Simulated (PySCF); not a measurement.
# C4H8SSi: runs on many settings

Which settings matter for C4H8SSi (`CC#C[SiH2]SC`), and how do bad ones show?

Programs: PySCF 2.14.0, with density-fitted response routines of our own. Each step states its level of theory. These are calculated values for one molecule in the gas phase, unless marked as measured. Atoms count from 0, in the outputs and in this text.

### Step 1. The molecule as given

14 atoms, charge 0, multiplicity 1; geometry from: GFN2-xTB.

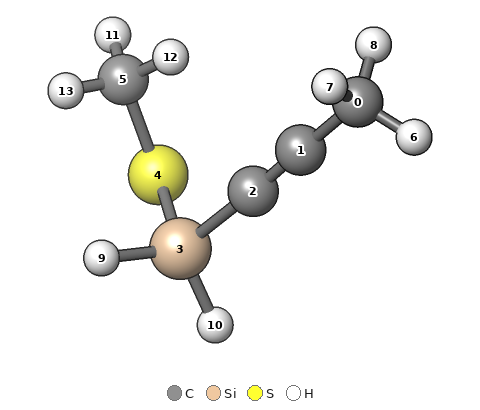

As it starts; carbon grey, silicon light orange, sulfur yellow, hydrogen white, atoms numbered.

### Step 2. Shielding tensors: BLYP/pcSseg-0

The job: settings as JSON, then the geometry in Å.

```
{"job": {"kind": "nmr", "xc": "BLYP", "basis": "pcSseg-0", "pop": true, "scf": {"guess": "sap"}}, "charge": 0, "multiplicity": 1}
C      2.628518     1.241599     0.435066
C      1.631889     0.226489     0.187314
C      0.814300    -0.638044    -0.012254
Si    -0.506603    -1.871529    -0.365892
S     -2.109378    -0.841133    -1.376989
C     -2.444459     0.469761    -0.161422
H      3.569589     0.962411    -0.038230
H      2.791028     1.351138     1.507160
H      2.297366     2.196278     0.026649
H     -1.033238    -2.384475     0.898960
H     -0.090946    -2.889817    -1.315338
H     -3.215300     1.105878    -0.583898
H     -1.537785     1.042649     0.010170
H     -2.795659     0.028324     0.766537
```

Method: GIAO BLYP/pcSseg-0 NMR shielding, non-relativistic, gas phase.

Started as:

```bash
> OMP_NUM_THREADS=1 python probes_run.py task.json out
```

This one command runs all jobs of the session in turn.

Log:

```text
final grid: 111480 points
cycle   1  E = -829.4114514879  dE =  1.189e+01  |g| = 4.689e+00  |ddm| = 2.278e+01
cycle   2  E = -763.8454380914  dE =  6.557e+01  |g| = 7.825e+00  |ddm| = 2.928e+01
cycle   3  E = -821.0923864544  dE = -5.725e+01  |g| = 5.989e+00  |ddm| = 2.041e+01
cycle   4  E = -843.4654815388  dE = -2.237e+01  |g| = 7.930e-01  |ddm| = 9.148e+00
cycle   5  E = -843.1766895207  dE =  2.888e-01  |g| = 1.333e+00  |ddm| = 2.893e+00
cycle   6  E = -843.6251917288  dE = -4.485e-01  |g| = 4.728e-01  |ddm| = 1.635e+00
cycle   7  E = -843.6565619908  dE = -3.137e-02  |g| = 2.928e-01  |ddm| = 6.763e-01
cycle   8  E = -843.6765568820  dE = -1.999e-02  |g| = 1.256e-01  |ddm| = 2.702e-01
cycle   9  E = -843.6806625414  dE = -4.106e-03  |g| = 4.839e-02  |ddm| = 1.625e-01
cycle  10  E = -843.6812847615  dE = -6.222e-04  |g| = 1.120e-02  |ddm| = 7.161e-02
cycle  11  E = -843.6813243367  dE = -3.958e-05  |g| = 2.381e-03  |ddm| = 2.113e-02
cycle  12  E = -843.6813258548  dE = -1.518e-06  |g| = 6.246e-04  |ddm| = 4.384e-03
cycle  13  E = -843.6813259909  dE = -1.360e-07  |g| = 2.208e-04  |ddm| = 1.715e-03
cycle  14  E = -843.6813260056  dE = -1.473e-08  |g| = 4.169e-05  |ddm| = 4.296e-04
cycle  15  E = -843.6813260061  dE = -5.098e-10  |g| = 2.563e-05  |ddm| = 1.386e-04
converged SCF energy = -843.6813260061

GIAO shielding tensors (ppm)
atom      isotropic    diamagn.    paramagn.     s11        s22        s33       span
  0 C      180.431     243.255     -62.824    171.781    172.279    197.232     25.451
  1 C       75.088     282.561    -207.473    -21.617    -10.758    257.639    279.255
  2 C      109.906     286.906    -177.000     24.768     37.563    267.386    242.618
  3 Si     401.313     878.072    -476.759    333.766    393.930    476.243    142.477
  4 S      703.247    1055.737    -352.490    628.688    647.659    833.394    204.706
  5 C      168.381     255.106     -86.724    156.538    158.646    189.960     33.422
  6 H       31.237      26.481       4.756     26.441     29.629     37.642     11.200
  7 H       31.213      27.527       3.685     26.518     29.757     37.363     10.845
  8 H       31.190      28.495       2.695     26.225     30.242     37.105     10.880
  9 H       28.187      28.706      -0.518     23.408     26.982     34.172     10.764
 10 H       28.476      28.302       0.174     23.978     26.508     34.943     10.965
 11 H       31.303      31.895      -0.592     25.918     28.391     39.600     13.682
 12 H       31.156      32.237      -1.081     24.921     31.080     37.468     12.547
 13 H       31.603      31.918      -0.315     26.975     28.915     38.918     11.942
```

It took 18 s on 1 thread of Arm Neoverse V1, shared host; peak memory 0.4 GiB.

The references, computed at this level on geometries of the same kind, shield at (ppm): ¹H TMS 33.24, ¹³C TMS 186.6, ²⁹Si TMS 309.8. Their shielding less the atom's gives the shift. The references are single molecules in the gas phase. Atoms listed in one row are averaged.

| atoms | environment | σ (ppm) | δ (ppm) |
| --- | --- | --- | --- |
| C1 | alkyne carbon | 75.1 | 111.5 |
| C2 | alkyne carbon | 109.9 | 76.6 |
| C5 | methyl carbon bonded to S | 168.4 | 18.2 |
| C0 | propargylic methyl carbon | 180.4 | 6.1 |
| H9, H10 | hydrogen on a silicon bonded to C, S | 28.33 | 4.91 |
| H6, H7, H8 | hydrogen on a propargylic methyl carbon | 31.21 | 2.02 |
| H11, H12, H13 | hydrogen on a methyl carbon bonded to S | 31.35 | 1.88 |
| Si3 | silicon bonded to C, S, 2 H | 401.3 | -91.6 |
| S4 | sulfur bonded to C, Si | 703 | – |

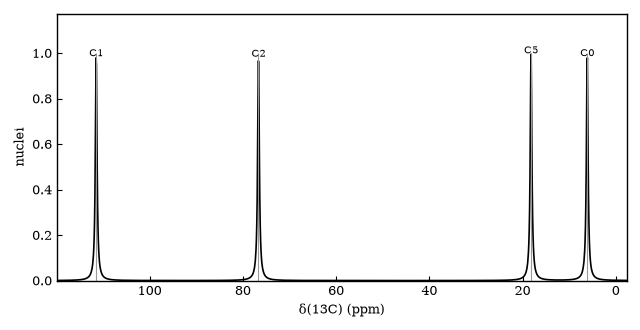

¹³C lines at the computed shifts, without couplings. Lines are broadened to a width of 0.42 ppm (Lorentzian).

The run also stored atomic charges by several schemes (e):

| atoms | Mulliken | IAO | Hirshfeld | ESP fit |
| --- | --- | --- | --- | --- |
| C0 | -0.45 | -0.42 | -0.05 | -0.59 |
| C1 | -0.24 | 0.01 | -0.02 | 0.33 |
| C2 | -0.35 | -0.35 | -0.19 | -0.51 |
| Si3 | 0.74 | 0.58 | 0.34 | 0.57 |
| S4 | -0.20 | -0.16 | -0.10 | -0.34 |
| C5 | -0.75 | -0.48 | -0.09 | -0.23 |

Mulliken charges:

C0 -0.45; C1 -0.24; C2 -0.35; Si3 0.74; S4 -0.20; C5 -0.75; H6 0.22; H7 0.22; H8 0.22; H9 -0.05; H10 -0.04; H11 0.24; H12 0.23; H13 0.22

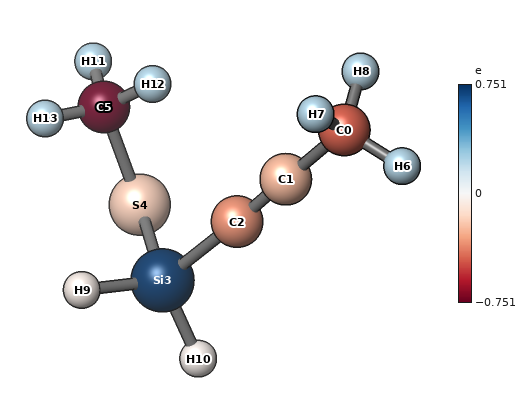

Mulliken charges, as colours on the atoms.

Mayer bond orders: C0–C1 0.95, C1–C2 3.26, C2–Si3 0.70, Si3–S4 0.93, S4–C5 0.94.

The fields below are evaluated on a grid from the run's orbitals.

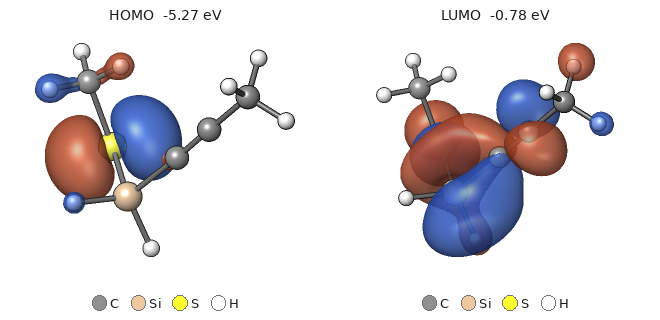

Frontier orbitals at BLYP/pcSseg-0; each surface holds 70 % of the orbital's density, blue and red mark the sign.

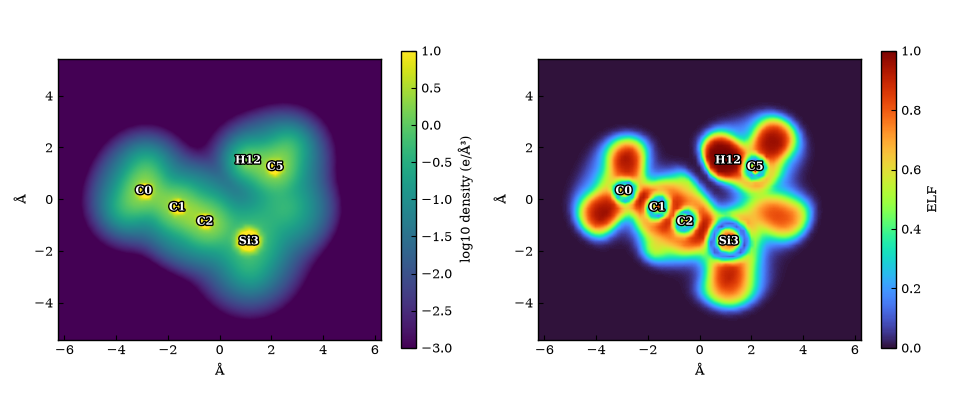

Density (left) and ELF (right) in a plane through or near 6 of the atoms.

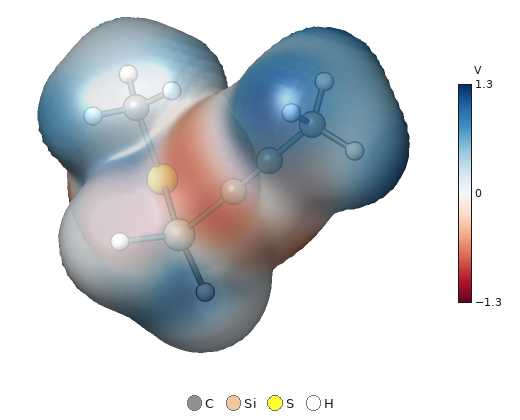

The potential that a unit positive charge feels on the 0.002 e/bohr³ surface, from -1.30 V near S4 to 1.06 V near H7.

### Step 3. Spin-spin couplings: BLYP/def2-TZVP

The job, as its differences from that of step 2:

```diff
@@ -1,2 +1,2 @@
-{"job": {"kind": "nmr", "xc": "BLYP", "basis": "pcSseg-0", "pop": true, "scf": {"guess": "sap"}}, "charge": 0, "multiplicity": 1}
+{"job": {"kind": "j", "xc": "BLYP", "basis": "def2-TZVP", "scf": {"guess": "vsap", "aux": "def2-universal-jkfit"}}, "charge": 0, "multiplicity": 1}
 C      2.628518     1.241599     0.435066
```

Level: BLYP/def2-TZVP indirect spin-spin coupling, non-relativistic, gas phase.

Log:

```text
final grid: 111480 points
cycle   1  E = -841.7850021697  dE =  1.912e+00  |g| = 3.060e+00  |ddm| = 1.389e+01
cycle   2  E = -831.7641550761  dE =  1.002e+01  |g| = 6.267e+00  |ddm| = 1.385e+01
cycle   3  E = -843.1303223550  dE = -1.137e+01  |g| = 2.377e+00  |ddm| = 5.621e+00
cycle   4  E = -844.5044169385  dE = -1.374e+00  |g| = 1.160e+00  |ddm| = 3.467e+00
cycle   5  E = -844.7337521978  dE = -2.293e-01  |g| = 8.053e-01  |ddm| = 1.612e+00
cycle   6  E = -844.8300136247  dE = -9.626e-02  |g| = 4.783e-01  |ddm| = 8.007e-01
cycle   7  E = -844.8865130375  dE = -5.650e-02  |g| = 1.258e-01  |ddm| = 4.136e-01
cycle   8  E = -844.8912297632  dE = -4.717e-03  |g| = 4.080e-02  |ddm| = 2.294e-01
cycle   9  E = -844.8916804232  dE = -4.507e-04  |g| = 1.098e-02  |ddm| = 7.473e-02
cycle  10  E = -844.8917104897  dE = -3.007e-05  |g| = 4.369e-03  |ddm| = 2.253e-02
cycle  11  E = -844.8917152496  dE = -4.760e-06  |g| = 1.257e-03  |ddm| = 8.549e-03
cycle  12  E = -844.8917155922  dE = -3.426e-07  |g| = 5.811e-04  |ddm| = 2.656e-03
cycle  13  E = -844.8917156946  dE = -1.024e-07  |g| = 8.536e-05  |ddm| = 8.935e-04
cycle  14  E = -844.8917156957  dE = -1.128e-09  |g| = 5.924e-05  |ddm| = 1.466e-04
cycle  15  E = -844.8917156966  dE = -8.724e-10  |g| = 7.092e-06  |ddm| = 9.851e-05
converged SCF energy = -844.8917156966

Indirect spin-spin couplings (Hz)
  i      j    bonds     total        FC       PSO       DSO        SD
  0 C    1 C    1     62.550    64.220    -1.843     0.173         -
  0 C    2 C    2     10.662    10.967    -0.168    -0.136         -
  0 C    3 Si   3     -1.481    -1.301    -0.141     0.036    -0.074
  0 C    6 H    1    130.372   128.326     1.462     0.584         -
  0 C    7 H    1    130.035   127.984     1.466     0.586         -
  0 C    8 H    1    129.683   127.626     1.468     0.589         -
  0 C    9 H    4     -0.405    -0.359     0.129    -0.174         -
  0 C   10 H    4     -0.553    -0.502     0.132    -0.183         -
  1 C    2 C    1    151.222   146.459     4.637     0.126         -
  1 C    3 Si   2    -20.132   -18.560    -1.068     0.058    -0.561
  1 C    4 S    3     -0.167     0.144    -0.301    -0.010         -
  1 C    6 H    2     -7.847    -7.689     0.024    -0.182         -
  1 C    7 H    2     -7.885    -7.715     0.012    -0.181         -
  1 C    8 H    2     -7.902    -7.737     0.010    -0.176         -
  1 C    9 H    3      3.901     3.722     0.444    -0.265         -
  1 C   10 H    3      3.192     3.040     0.438    -0.287         -
  1 C   12 H    5      0.198     0.282    -0.369     0.284         -
  2 C    3 Si   1    -77.499   -79.428     2.636    -0.115    -0.592
  2 C    4 S    2      0.843     0.858    -0.016     0.001         -
  2 C    5 C    3      1.407     1.426    -0.057     0.038         -
  2 C    6 H    3      2.639     2.410     0.612    -0.383         -
  2 C    7 H    3      2.733     2.498     0.619    -0.384         -
  2 C    8 H    3      2.857     2.607     0.639    -0.389         -
  2 C    9 H    2     16.516    16.656    -0.040    -0.100         -
  2 C   10 H    2      9.903    10.068     0.003    -0.168         -
  2 C   11 H    4     -0.190    -0.139     0.130    -0.181         -
  2 C   12 H    4      0.592     0.436    -0.292     0.447         -
  2 C   13 H    4      0.319     0.291    -0.007     0.035         -
  3 Si   4 S    1     21.653    18.968     4.421    -0.015    -1.720
  3 Si   5 C    2      1.310     1.002     0.252     0.001     0.054
  3 Si   6 H    4      1.644     1.679    -0.123     0.119    -0.031
  3 Si   7 H    4      1.637     1.673    -0.125     0.120    -0.031
  3 Si   8 H    4      1.247     1.269    -0.117     0.121    -0.026
  3 Si   9 H    1   -203.078  -203.265     0.907    -0.297    -0.423
  3 Si  10 H    1   -206.629  -206.849     0.960    -0.287    -0.453
  3 Si  11 H    3    -11.572   -11.673    -0.177     0.306    -0.028
  3 Si  12 H    3     -3.544    -3.667     0.115    -0.060     0.068
  3 Si  13 H    3     -1.952    -2.099     0.120    -0.038     0.065
  4 S    5 C    1    -13.843   -15.894     2.019     0.032         -
  4 S    8 H    5      0.331     0.338     0.008    -0.015         -
  4 S    9 H    2      2.069     2.216    -0.093    -0.055         -
  4 S   10 H    2      9.573     9.704    -0.093    -0.038         -
  4 S   11 H    2      6.463     5.937     0.571    -0.044         -
  4 S   12 H    2      1.019     0.610     0.452    -0.042         -
  4 S   13 H    2      1.004     0.684     0.369    -0.049         -
  5 C    6 H    6      0.165     0.192     0.102    -0.128         -
  5 C    8 H    6      0.270     0.259    -0.028     0.039         -
  5 C    9 H    3      1.799     1.781    -0.014     0.032         -
  5 C   10 H    3      5.787     6.015     0.213    -0.441         -
  5 C   11 H    1    139.769   138.085     0.983     0.701         -
  5 C   12 H    1    141.522   139.892     0.873     0.757         -
  5 C   13 H    1    138.618   136.919     0.967     0.732         -
  6 H    7 H    2    -13.708   -13.449     2.608    -2.866         -
  6 H    8 H    2    -13.930   -13.674     2.600    -2.856         -
  6 H    9 H    5      0.552     0.755     0.546    -0.749         -
  6 H   10 H    5      2.901     3.006     0.278    -0.382         -
  7 H    8 H    2    -13.619   -13.361     2.604    -2.861         -
  7 H    9 H    5      2.534     2.620     0.252    -0.338         -
  7 H   10 H    5      0.702     0.926     0.566    -0.790         -
  7 H   12 H    7      0.173     0.101    -0.176     0.248         -
  8 H    9 H    5      0.153     0.356     0.539    -0.741         -
  8 H   10 H    5      0.320     0.532     0.525    -0.737         -
  8 H   12 H    7      0.250     0.036    -0.734     0.948         -
  9 H   10 H    2     11.911    13.013     1.258    -2.361         -
  9 H   11 H    4     -0.657    -0.346     0.851    -1.161         -
  9 H   12 H    4      0.174     0.243     0.164    -0.233         -
  9 H   13 H    4      1.098     0.676    -0.845     1.267         -
 10 H   11 H    4      2.707     3.289     1.065    -1.647         -
 10 H   12 H    4     -0.715    -0.064     0.829    -1.480         -
 10 H   13 H    4     -0.860    -0.204     0.865    -1.522         -
 11 H   12 H    2    -10.090   -10.008     2.393    -2.475         -
 11 H   13 H    2    -10.023    -9.939     2.453    -2.537         -
 12 H   13 H    2     -7.749    -7.701     2.326    -2.374         -
```

Run time: 46 s. Hardware: 1 thread of Arm Neoverse V1, shared host; peak memory 0.69 GiB.

This basis has no tight s functions, so the Fermi-contact terms are rough.

Beyond four bonds or across contacts, the largest of 1 Hz or more: H6–H10 2.9 Hz, H7–H9 2.5 Hz.

A choice of the couplings up to four bonds, sorted by the number of bonds, with means over like pairs; isotopes 13C, 1H, 33S, 29Si:

| pair | bonds | J (Hz) | Fermi contact (Hz) | dihedral (°) |
| --- | --- | --- | --- | --- |
| Si3–H9 | 1 | -204.9 | -205.1 | – |
| C1–C2 | 1 | 151.2 | 146.5 | – |
| C5–H11 | 1 | 140.0 | 138.3 | – |
| C0–H6 | 1 | 130.0 | 128.0 | – |
| C2–Si3 | 1 | -77.5 | -79.4 | – |
| C0–C1 | 1 | 62.5 | 64.2 | – |
| Si3–S4 | 1 | 21.7 | 19.0 | – |
| S4–C5 | 1 | -13.8 | -15.9 | – |
| C1–Si3 | 2 | -20.1 | -18.6 | – |
| H6–H7 | 2 | -13.8 | -13.5 | – |
| C2–H9 | 2 | 13.2 | 13.4 | – |
| H9–H10 | 2 | 11.9 | 13.0 | – |
| C0–C2 | 2 | 10.7 | 11.0 | – |
| H11–H12 | 2 | -9.3 | -9.2 | – |
| C1–H6 | 2 | -7.9 | -7.7 | – |
| S4–H9 | 2 | 5.8 | 6.0 | – |
| S4–H11 | 2 | 2.8 | 2.4 | – |
| Si3–H11 | 3 | -5.7 | -5.8 | – |
| C5–H9 | 3 | 3.8 | 3.9 | – |
| C1–H9 | 3 | 3.5 | 3.4 | – |
| C2–H6 | 3 | 2.7 | 2.5 | – |
| C0–Si3 | 3 | -1.5 | -1.3 | – |
| C2–C5 | 3 | 1.4 | 1.4 | -56 |
| Si3–H6 | 4 | 1.5 | 1.5 | – |

Means hide unlike values in this fixed geometry: C2–H9 from 9.9 to 16.5 Hz; S4–H9 from 2.1 to 9.6 Hz; S4–H11 from 1.0 to 6.5 Hz. They hold only if the pairs exchange fast.

The spin-dipole term was solved for some atoms only; pairs without it lack that part.

The response was solved for the nuclei of C, H, Si alone, so couplings that need other nuclei can be missing.

Quadrupole couplings from the field gradients of the same density:

| atom | isotope | eQq/h (MHz) | η |
| --- | --- | --- | --- |
| S4 | 33S | 36.5 | 0.84 |

Joined with the shifts from before (BLYP/pcSseg-0, unscaled), the couplings predict the line list below for 400 MHz.

¹H NMR δ 4.91 (q, J = 1.2 Hz, 2H), 2.02 (t, J = 1.2 Hz, 3H), 1.88 (s, 3H). The letters are first-order; like nuclei with unlike couplings give more lines.

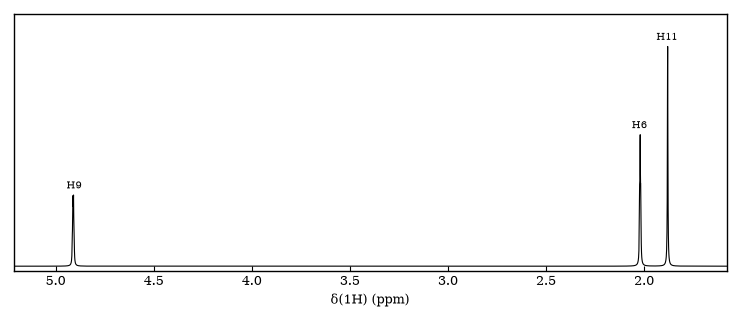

Simulated proton spectrum at 400 MHz, by exact diagonalisation of each spin system; lines 1.2 Hz wide, exchangeable protons uncoupled.

(Part 1 of 2 ends here.)
